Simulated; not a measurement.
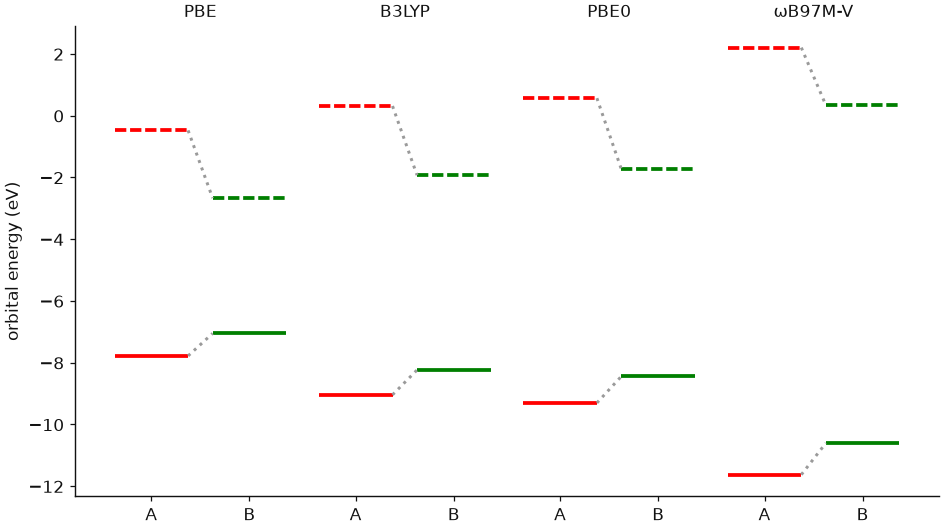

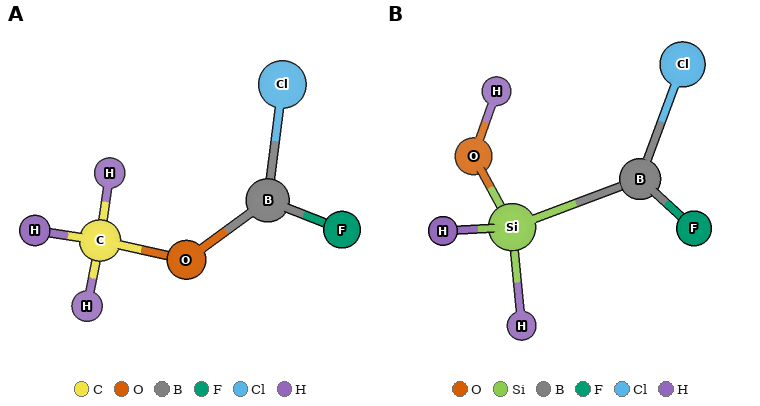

One change: A, CH₃BClFO (SMILES COB(F)Cl), becomes B, BSiH₃OClF (SMILES O[SiH2]B(F)Cl). CH₃O (bound through O) on B is replaced by SiH₃O (bound through Si). HOMO (solid) and LUMO (dashed) computed in def2-TZVPP at PBE0-D4/def2-TZVP geometries, both minima by their frequencies, gas phase. Empty levels above zero depend strongly on the basis.

Q: What does the change do to HOMO and LUMO?

A: PBE: the HOMO rises by 0.73 eV, the LUMO falls by 2.19 eV, and the separation goes from 7.30 to 4.38 eV. B3LYP: the HOMO rises by 0.80 eV, the LUMO falls by 2.24 eV, and the separation goes from 9.35 to 6.31 eV. PBE0: the HOMO rises by 0.86 eV, the LUMO falls by 2.31 eV, and the separation goes from 9.87 to 6.70 eV. ωB97M-V: the HOMO rises by 1.02 eV, the LUMO falls by 1.87 eV, and the separation goes from 13.83 to 10.94 eV.

Q: Do the functionals agree on the effect?

A: They agree on the direction for both levels; the HOMO shift lies between 0.73 and 1.02 eV and the LUMO shift between −2.31 and −1.87 eV, while the separations themselves differ by up to 6.6 eV between functionals.

Known limits of this run: one conformer of each flexible molecule.
